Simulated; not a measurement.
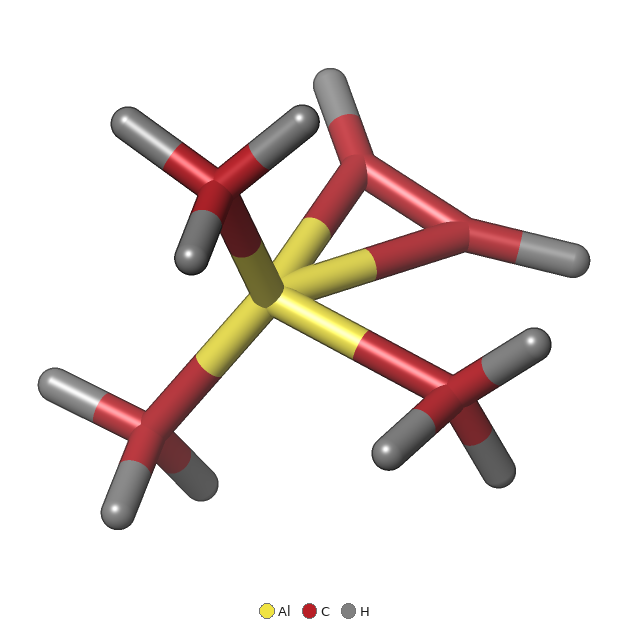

Geometry: start. Properties computed with RKS PBE0-D4/def2-SVP.

Give the dipole moment at this level.

2.17 D.

Timing: the PBE0-D4/def2-SVP run behind this (17 atoms in its input) took 2.9 min of wall time on 4 threads of AMD EPYC 7R13. The host was shared, so the time is rough. The program was a development build.
